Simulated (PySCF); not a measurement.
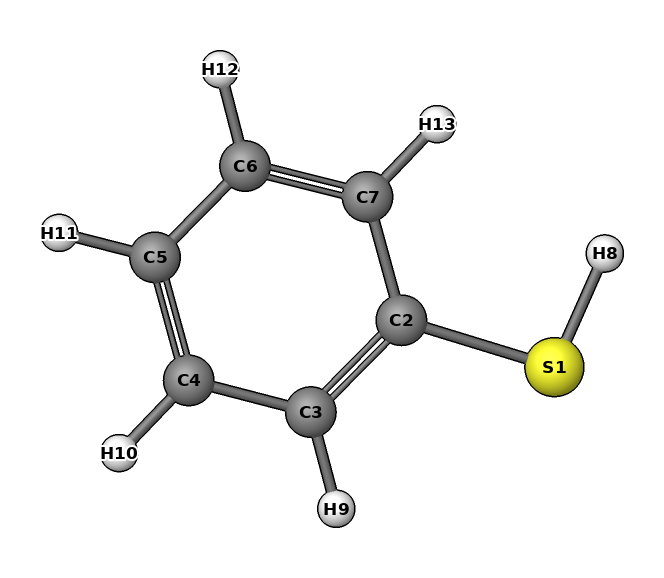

The questions are on isotropic NMR shieldings of the C atoms. Computed geometry: PBE0-D3(BJ)/def2-SVP optimisation. No frequency run is at hand to confirm it as a minimum. Properties computed with GIAO ωB97X-D/pcSseg-1 NMR shielding, non-relativistic, IEF-PCM chloroform (PySCF 2.14.0).

Q: Which C atom is the most shielded (lowest chemical shift)?

A: C5 (53.6 ppm).

Q: Which C atom is the least shielded (highest chemical shift)?

A: C2 (41.5 ppm).

Q: How wide is the range of C shifts?

A: 12.1 ppm.

Give the isotropic NMR shieldings of the C atoms atom by atom.

| atom | σ (ppm) |
| --- | --- |
| C2 | 41.5 |
| C3 | 52.3 |
| C4 | 48.3 |
| C5 | 53.6 |
| C6 | 48.1 |
| C7 | 51.3 |

Timing: the wB97X-D/pcSseg-1 NMR shielding run behind this (13 atoms in its input) took 23 s of wall time on one thread (processor not recorded).
